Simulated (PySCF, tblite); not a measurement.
# C₆H₁₂GeOSi: geometry, infrared bands and NMR shifts

What infrared bands and NMR shifts should C₆H₁₂GeOSi (`CC[C]1=CC=[CH][Ge@@H]1[O][SiH3]`) show?

Computed with tblite 0.8.0 and PySCF 2.14.0, with density-fitted response routines of our own, on a single molecule in the gas phase. Atoms count from 0, in the outputs and in this text.

**1. The molecule as given**

21 atoms, charge 0, multiplicity 1; geometry from: force field or distance geometry start.

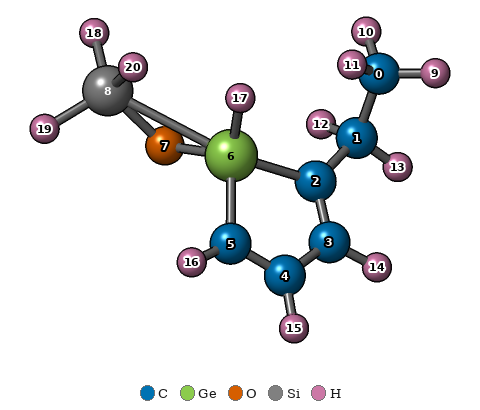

As it starts; carbon blue, germanium green, oxygen orange, silicon grey, hydrogen pink, atoms numbered.

**2. Geometry optimisation with GFN2-xTB**

Job settings and geometry (Å):

```
{"job": {"kind": "relax", "xc": "GFN2-xTB", "basis": "xTB"}, "charge": 0, "multiplicity": 1}
C     -2.316500     1.383900    -0.384000
C     -1.965300     0.585100     0.822200
C     -0.952400    -0.482000     0.544000
C     -1.094700    -1.767900     0.688500
C     -0.030900    -2.628300     0.371400
C      1.081700    -2.116800    -0.103100
Ge     0.836600    -0.200300    -0.166000
O      1.877300     0.653000     0.996200
Si     3.085700     1.458200     0.081100
H     -3.369700     1.179700    -0.724300
H     -2.235100     2.459300    -0.117900
H     -1.607300     1.193600    -1.209100
H     -1.455000     1.286700     1.558400
H     -2.836100     0.189100     1.383200
H     -2.075200    -2.153800     1.100900
H     -0.096800    -3.743400     0.492200
H      1.982800    -2.642600    -0.392500
H      0.822700     0.357400    -1.579900
H      3.126100     2.898900     0.385800
H      4.370900     0.865200     0.478800
H      2.842300     1.242000    -1.344000
```

On the command line:

```bash
$ OMP_NUM_THREADS=1 python probes_run.py task.json out
```

One launch serves the whole session: the jobs run in the order shown.

The program printed:

```text
step      E/eV     max force
  0    -725.43840    3.757
  1    -725.79772    1.773
  2    -725.89735    1.036
  3    -725.96100    0.861
  4    -726.03075    0.849
  5    -726.08862    0.537
  6    -726.12803    0.692
  7    -726.15840    0.676
  8    -726.18416    0.523
  9    -726.20373    0.417
 10    -726.22094    0.414
 11    -726.23907    0.439
 12    -726.25838    0.396
 13    -726.27564    0.286
 14    -726.28981    0.237
 15    -726.30185    0.269
 16    -726.31253    0.288
 17    -726.32154    0.251
 18    -726.32985    0.215
 19    -726.33781    0.210
 20    -726.34519    0.240
 21    -726.35357    0.222
 22    -726.36290    0.216
 23    -726.37122    0.163
 24    -726.37707    0.158
 25    -726.38111    0.114
 26    -726.38477    0.134
 27    -726.38920    0.158
 28    -726.39482    0.173
 29    -726.40146    0.180
 30    -726.40792    0.187
 31    -726.41285    0.131
 32    -726.41652    0.120
 33    -726.42042    0.132
 34    -726.42485    0.179
 35    -726.43026    0.220
 36    -726.43620    0.198
 37    -726.44349    0.239
 38    -726.45002    0.264
 39    -726.46241    0.289
 40    -726.47289    0.223
 41    -726.47994    0.292
 42    -726.47521    0.408
 43    -726.48854    0.216
 44    -726.49258    0.147
 45    -726.50145    0.175
 46    -726.50490    0.113
 47    -726.50801    0.113
 48    -726.50991    0.130
 49    -726.51170    0.083
 50    -726.51324    0.078
 51    -726.51447    0.068
 52    -726.51542    0.067
 53    -726.51637    0.079
 54    -726.51731    0.062
 55    -726.51811    0.060
 56    -726.51882    0.057
 57    -726.51952    0.048
 58    -726.52021    0.054
 59    -726.52080    0.054
 60    -726.52126    0.051
 61    -726.52171    0.045
 62    -726.52226    0.047
 63    -726.52292    0.056
 64    -726.52357    0.070
 65    -726.52414    0.060
 66    -726.52464    0.044
 67    -726.52513    0.047
 68    -726.52565    0.055
 69    -726.52622    0.063
 70    -726.52681    0.053
 71    -726.52740    0.054
 72    -726.52792    0.051
 73    -726.52836    0.046
 74    -726.52873    0.041
 75    -726.52906    0.041
 76    -726.52931    0.045
 77    -726.52948    0.029
 78    -726.52962    0.027
 79    -726.52975    0.028
 80    -726.52992    0.040
 81    -726.53010    0.039
 82    -726.53025    0.031
 83    -726.53037    0.022
 84    -726.53048    0.030
 85    -726.53060    0.037
 86    -726.53074    0.035
 87    -726.53090    0.030
 88    -726.53108    0.030
 89    -726.53127    0.037
 90    -726.53148    0.038
 91    -726.53173    0.031
 92    -726.53203    0.040
 93    -726.53238    0.040
 94    -726.53277    0.064
 95    -726.53317    0.056
 96    -726.53346    0.086
 97    -726.53402    0.052
 98    -726.53485    0.059
 99    -726.53379    0.331
100    -726.53647    0.147
101    -726.53755    0.062
102    -726.53333    0.438
103    -726.53865    0.038
104    -726.53932    0.056
105    -726.53171    0.554
106    -726.54059    0.056
107    -726.54134    0.060
108    -726.53613    0.475
109    -726.54290    0.057
110    -726.54371    0.060
111    -726.54409    0.242
112    -726.54577    0.076
113    -726.54645    0.060
114    -726.54831    0.074
115    -726.54905    0.079
116    -726.55000    0.103
117    -726.55079    0.089
118    -726.55162    0.069
119    -726.55252    0.067
120    -726.55358    0.067
121    -726.55466    0.060
122    -726.55570    0.096
123    -726.55648    0.047
124    -726.55695    0.039
125    -726.55737    0.058
126    -726.55791    0.055
127    -726.55851    0.046
128    -726.55891    0.034
129    -726.55919    0.033
130    -726.55944    0.036
131    -726.55973    0.047
132    -726.56006    0.047
133    -726.56044    0.038
134    -726.56088    0.038
135    -726.56129    0.036
136    -726.56163    0.037
137    -726.56198    0.033
138    -726.56238    0.034
139    -726.56279    0.041
140    -726.56314    0.038
141    -726.56349    0.042
142    -726.56397    0.045
143    -726.56467    0.052
144    -726.56557    0.086
145    -726.56649    0.086
146    -726.56728    0.065
147    -726.56800    0.056
148    -726.56880    0.055
149    -726.56980    0.077
150    -726.57093    0.075
151    -726.57202    0.086
152    -726.57296    0.063
153    -726.57396    0.098
154    -726.57504    0.139
155    -726.57639    0.116
156    -726.57770    0.081
157    -726.57832    0.098
158    -726.57904    0.070
159    -726.57952    0.092
160    -726.58012    0.061
161    -726.58080    0.071
162    -726.58190    0.081
163    -726.58280    0.096
164    -726.58395    0.086
165    -726.58498    0.070
166    -726.58581    0.050
167    -726.58637    0.061
168    -726.58676    0.074
169    -726.58720    0.045
170    -726.58754    0.040
171    -726.58771    0.029
172    -726.58787    0.023
173    -726.58800    0.021
174    -726.58811    0.017
175    -726.58819    0.022
176    -726.58826    0.021
177    -726.58832    0.018
178    -726.58838    0.015
179    -726.58843    0.012
180    -726.58846    0.012
181    -726.58850    0.010
182    -726.58853    0.010
183    -726.58856    0.011
184    -726.58858    0.009
```

Relaxation path: (not every step is listed)

```csv
step,energy from step 0 (eV),largest force (eV/Å)
0,0.0000,3.7571
1,-0.3593,1.7734
2,-0.4589,1.0356
3,-0.5226,0.8605
4,-0.5924,0.8491
5,-0.6502,0.5371
6,-0.6896,0.6919
7,-0.7200,0.6755
8,-0.7458,0.5230
25,-0.9427,0.1141
42,-1.0368,0.4076
59,-1.0824,0.0543
76,-1.0909,0.0455
93,-1.0940,0.0397
110,-1.1053,0.0602
127,-1.1201,0.0457
144,-1.1272,0.0863
161,-1.1424,0.0709
178,-1.1500,0.0146
179,-1.1500,0.0124
180,-1.1501,0.0123
181,-1.1501,0.0103
182,-1.1501,0.0102
183,-1.1502,0.0114
184,-1.1502,0.0091
```

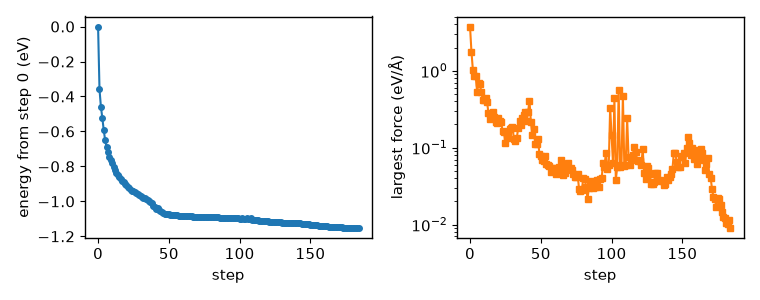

Energy and largest force along the relaxation.

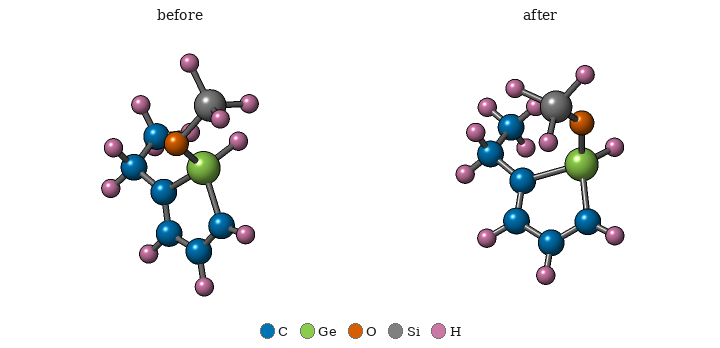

The geometry before (left) and after (right).

Close pairs (by a distance rule), those that changed most:

```csv
bond,before (Å),after (Å),change (Å)
Ge6–Si8,2.805,3.186,+0.380
O7–Si8,1.716,1.622,-0.094
C3–C4,1.404,1.463,+0.059
C3–H14,1.132,1.082,-0.049
C2–Ge6,1.945,1.988,+0.043
C1–H12,1.138,1.095,-0.042
C4–H15,1.124,1.082,-0.041
C0–H9,1.125,1.088,-0.037
```

The next job starts from the end point, and lists it.

**3. Vibrational analysis with GFN2-xTB**

Job settings and geometry (Å):

```
{"job": {"kind": "ir", "xc": "GFN2-xTB", "basis": "xTB"}, "charge": 0, "multiplicity": 1}
C     -2.267055     1.473140    -0.362072
C     -1.675219     0.760255     0.848611
C     -0.800083    -0.376768     0.444178
C     -0.724211    -1.558037     1.066049
C      0.213454    -2.560424     0.559640
C      0.966168    -2.258649    -0.501893
Ge     0.512456    -0.425979    -1.047934
O      1.828538     0.718588    -0.829038
Si     2.795115     1.319940     0.326396
H     -2.877295     0.786378    -0.945794
H     -2.886630     2.311205    -0.051059
H     -1.463778     1.848235    -0.996752
H     -1.071643     1.475127     1.418306
H     -2.473580     0.401684     1.505377
H     -1.323701    -1.807485     1.931868
H      0.260024    -3.514465     1.068596
H      1.672888    -2.947350    -0.931987
H      0.130867    -0.117881    -2.483701
H      2.017289     2.250967     1.149806
H      3.329363     0.248122     1.169566
H      3.828111     1.990341    -0.456551
```

The program printed:

```text
mode    cm-1     km/mol
  1      18.7      0.17
  2      25.0      0.12
  3      46.1      0.10
  4      50.7      0.12
  5     123.9      4.07
  6     137.0      4.85
  7     145.2      0.07
  8     208.8      6.07
  9     247.4      6.42
 10     309.0     11.47
 11     357.9      9.39
 12     393.0     13.33
 13     410.0     66.19
 14     462.7     13.19
 15     494.8     13.91
 16     533.4     61.86
 17     577.0      9.22
 18     614.2     55.43
 19     626.7     31.07
 20     657.7    218.68
 21     724.3     83.18
 22     743.8     26.54
 23     757.5    231.09
 24     791.5    229.94
 25     811.2      4.26
 26     823.8    389.37
 27     865.4     10.26
 28     908.8      4.43
 29     932.6    383.07
 30     973.2      2.60
 31    1010.0      2.94
 32    1064.5      1.11
 33    1087.8      0.98
 34    1096.7      1.83
 35    1182.0      1.23
 36    1224.6      0.21
 37    1246.6      0.61
 38    1286.5      0.97
 39    1323.0      2.74
 40    1403.4      2.50
 41    1464.5      1.18
 42    1488.3      3.47
 43    1494.4      2.54
 44    1563.9     20.50
 45    1641.9      2.55
 46    1856.3    445.75
 47    2207.5    355.33
 48    2232.1    218.29
 49    2281.2    262.39
 50    2925.0     30.47
 51    2949.6     38.22
 52    2998.4     41.00
 53    3024.4     31.85
 54    3034.1     40.21
 55    3039.3     23.30
 56    3049.0    100.98
 57    3091.9     33.58
```

Which atoms move in the most intense modes:

```csv
cm⁻¹,km/mol,atoms
658,218.7,H17 68 %
758,231.1,"H20 58 %, H18 17 %, H19 17 %"
792,229.9,"H19 43 %, H18 42 %"
824,389.4,"H18 33 %, H19 30 %, H20 25 %, Si8 11 %"
933,383.1,"O7 72 %, Si8 21 %"
1856,445.8,H17 98 %
2208,355.3,"H18 74 %, H19 22 %"
2281,262.4,H20 96 %
```

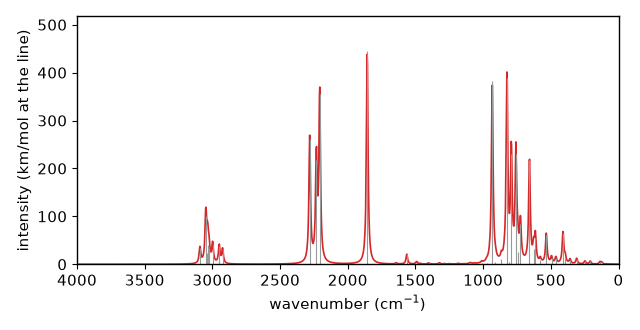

The infrared spectrum from these modes, unscaled. Lines are broadened to a width of 14 cm⁻¹ (Lorentzian).

**4. Shielding tensors: PBE0/pcSseg-1**

Settings changed since step 3:

```diff
@@ -1,2 +1,2 @@
-{"job": {"kind": "ir", "xc": "GFN2-xTB", "basis": "xTB"}, "charge": 0, "multiplicity": 1}
+{"job": {"kind": "nmr", "xc": "PBE0", "basis": "pcSseg-1"}, "charge": 0, "multiplicity": 1}
 C     -2.267055     1.473140    -0.362072
```

With the program's defaults for keys left out, this is: GIAO PBE0/pcSseg-1 NMR shielding, non-relativistic, gas phase.

The program printed:

```text
coarse grid: 79752 points
cycle   1  E = -2676.3784226217  dE =  4.574e-01  |g| = 1.222e+00  |ddm| = 4.409e+00
cycle   2  E = -2676.0666442225  dE =  3.118e-01  |g| = 1.748e+00  |ddm| = 2.117e+00
cycle   3  E = -2676.5488949101  dE = -4.823e-01  |g| = 3.287e-01  |ddm| = 1.625e+00
cycle   4  E = -2676.5682847018  dE = -1.939e-02  |g| = 8.034e-02  |ddm| = 3.140e-01
cycle   5  E = -2676.5692554815  dE = -9.708e-04  |g| = 1.244e-02  |ddm| = 7.248e-02
cycle   6  E = -2676.5692784652  dE = -2.298e-05  |g| = 6.903e-03  |ddm| = 1.829e-02
cycle   7  E = -2676.5692898462  dE = -1.138e-05  |g| = 2.112e-03  |ddm| = 7.519e-03
cycle   8  E = -2676.5692909222  dE = -1.076e-06  |g| = 4.661e-04  |ddm| = 2.031e-03
final grid: 167888 points
cycle   9  E = -2676.5693042101  dE = -7.387e-08  |g| = 7.059e-04  |ddm| = 3.731e-03
cycle  10  E = -2676.5693039877  dE =  2.224e-07  |g| = 1.156e-03  |ddm| = 1.585e-03
cycle  11  E = -2676.5693043362  dE = -3.485e-07  |g| = 1.439e-04  |ddm| = 1.035e-03
cycle  12  E = -2676.5693043415  dE = -5.297e-09  |g| = 9.349e-06  |ddm| = 1.304e-04
cycle  13  E = -2676.5693043415  dE = -1.273e-11  |g| = 6.536e-06  |ddm| = 1.939e-05
converged SCF energy = -2676.5693043415

GIAO shielding tensors (ppm)
atom      isotropic    diamagn.    paramagn.     s11        s22        s33       span
  0 C      166.000     248.669     -82.669    149.481    165.950    182.569     33.088
  1 C      154.991     245.049     -90.058    143.644    150.972    170.358     26.714
  2 C       28.697     267.173    -238.476    -66.504     10.267    142.328    208.832
  3 C       43.532     253.268    -209.736    -65.428     64.706    131.319    196.747
  4 C       32.454     254.711    -222.257    -88.817     42.622    143.559    232.376
  5 C       56.966     263.229    -206.263    -48.060     51.386    167.572    215.632
  6 Ge    1341.364    2755.137   -1413.774   1258.006   1351.988   1414.097    156.090
  7 O      337.630     403.239     -65.609    280.455    352.059    380.376     99.921
  8 Si     387.964     880.376    -492.412    344.377    350.026    469.490    125.113
  9 H       30.630      30.139       0.492     27.444     28.471     35.977      8.533
 10 H       30.262      28.136       2.126     25.620     27.275     37.890     12.270
 11 H       30.405      31.707      -1.302     25.794     30.964     34.458      8.664
 12 H       29.044      31.476      -2.433     25.267     27.835     34.029      8.762
 13 H       29.166      31.036      -1.870     24.326     28.684     34.487     10.160
 14 H       25.005      33.697      -8.692     22.358     23.992     28.666      6.308
 15 H       24.594      30.183      -5.589     22.687     23.525     27.570      4.883
 16 H       25.734      31.593      -5.860     24.386     25.664     27.151      2.765
 17 H       25.764      28.669      -2.905     19.959     20.593     36.741     16.782
 18 H       26.655      30.820      -4.165     22.569     25.791     31.605      9.035
 19 H       26.718      30.113      -3.394     22.997     25.401     31.756      8.760
 20 H       26.510      28.646      -2.136     22.637     24.302     32.590      9.953
```

It took 81 s on 1 thread of Arm Neoverse V1, shared host; peak memory 1.1 GiB.

The references, computed at this level on geometries of the same kind, shield at (ppm): 1H TMS 31.72, 13C TMS 186.9, 29Si TMS 349.2, 17O H2O 336.1, 73Ge GeMe4 1331. Their shielding less the atom's gives the shift. The references are single molecules in the gas phase, so shifts against H2O, NH3, PH3, H3PO4 or CFCl3 are not on the usual liquid scales and can be off by tens of ppm. Atoms listed in one row are averaged.

```csv
atoms,environment,σ (ppm),δ (ppm)
C2,fully substituted alkene carbon,28.7,158.2
C4,alkene CH,32.5,154.5
C3,alkene CH,43.5,143.4
C5,alkene CH,57.0,130.0
C1,allylic sp3 CH2,155.0,31.9
C0,methyl carbon,166.0,20.9
H15,hydrogen on an alkene CH,24.59,7.12
H14,hydrogen on an alkene CH,25.01,6.71
H16,hydrogen on an alkene CH,25.73,5.98
H17,"hydrogen on a germanium bonded to 2 C, O, in a 5-membered ring",25.76,5.95
"H18, H19, H20",hydrogen on a silicon bonded to O,26.63,5.09
H12,hydrogen on an allylic sp3 CH2,29.04,2.67
H13,hydrogen on an allylic sp3 CH2,29.17,2.55
"H9, H10, H11",hydrogen on a methyl carbon,30.43,1.28
Ge6,"germanium bonded to 2 C, O, H, in a 5-membered ring",1341,-10
O7,"oxygen bonded to Ge, Si",337.6,-1.6
Si8,"silicon bonded to O, 3 H",388.0,-38.8
```

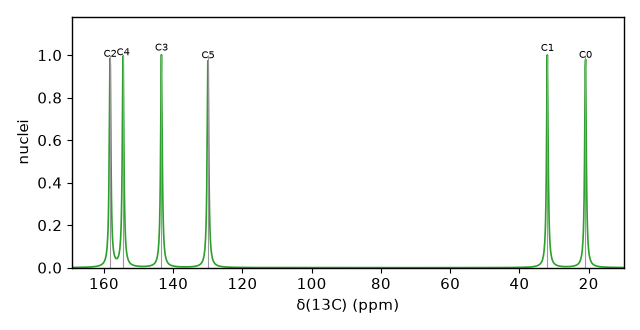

13C lines at the computed shifts, without couplings. Lines are broadened to a width of 0.55 ppm (Lorentzian).

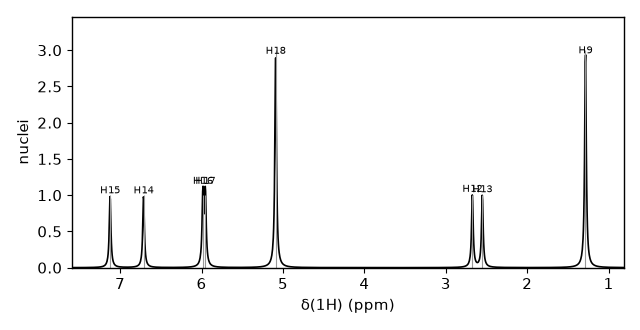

1H lines at the computed shifts, without couplings. Lines are broadened to a width of 0.02 ppm (Lorentzian).

Charges from the same density, by scheme (e):

```csv
atoms,Mulliken,IAO,Hirshfeld,ESP fit
C0,-0.29,-0.41,-0.12,-0.25
C1,-0.15,-0.25,-0.07,0.13
C2,-0.59,-0.23,-0.07,-0.23
C3,-0.03,-0.16,-0.06,-0.18
C4,-0.05,-0.13,-0.05,-0.03
C5,-0.45,-0.42,-0.15,-0.53
Ge6,1.17,0.96,0.44,0.78
O7,-0.84,-0.85,-0.33,-0.51
Si8,0.72,0.88,0.37,0.55
```

Mulliken charges:

C0 -0.29; C1 -0.15; C2 -0.59; C3 -0.03; C4 -0.05; C5 -0.45; Ge6 1.17; O7 -0.84; Si8 0.72; H9 0.12; H10 0.12; H11 0.12; H12 0.14; H13 0.12; H14 0.08; H15 0.09; H16 0.10; H17 0.00; H18 -0.14; H19 -0.13; H20 -0.12

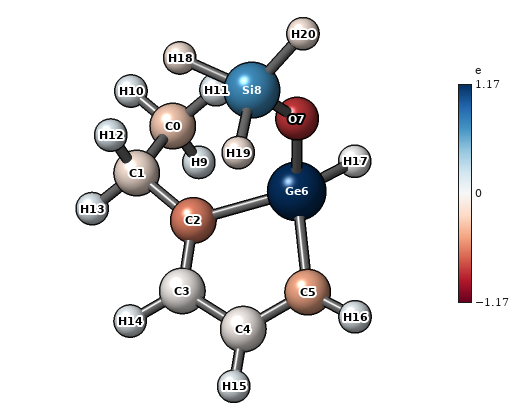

Mulliken charges, as colours on the atoms.

Mayer bond orders: C0–C1 1.05, C1–C2 1.04, C2–C3 1.76, C3–C4 1.09, C4–C5 1.79, C5–Ge6 0.84, Ge6–O7 0.76, O7–Si8 0.97, Ge6–C2 0.77.

Ring of atoms C2, C3, C4, C5, Ge6: NICS(0) 2.3, NICS(1) -0.3, NICS(1)zz 6.4 ppm (means of both faces).

**5. What came out**

| quantity | value |
| --- | --- |
| strongest single infrared mode (GFN2-xTB) | 1856 cm⁻¹, 446 km/mol |
| zero-point energy (GFN2-xTB) | 95.8 kcal/mol |
| 13C shifts against TMS (PBE0/pcSseg-1) | 158.2, 154.5, 143.4, 130.0, 31.9, 20.9 ppm |
| 1H shifts against TMS (PBE0/pcSseg-1, means over atoms taken as alike) | 7.12, 6.71, 5.98, 5.95, 5.09, 2.67, 2.55, 1.28 ppm |
| 73Ge shifts against GeMe4 (PBE0/pcSseg-1) | -10 ppm |
| 17O shifts against H2O (PBE0/pcSseg-1) | -1.6 ppm |
| 29Si shifts against TMS (PBE0/pcSseg-1) | -38.8 ppm |

In words: The optimisation took 184 steps and gained 1.150 eV; among the close pairs (by a distance rule), Ge6–Si8 changed most, from 2.805 to 3.186 Å. All 57 modes are real, so the xTB geometry is a minimum. The strongest single mode, at 1856 cm⁻¹, moves mainly H17. GFN2-xTB is a fitted tight-binding method: band positions and strengths are rough. Its intensities can rank the bands wrongly. At PBE0/pcSseg-1: The largest span, 232 ppm, is at C4, where the paramagnetic term is -222 ppm. Spin-orbit coupling is left out, which matters for shieldings and couplings at and beside the heavy atoms.
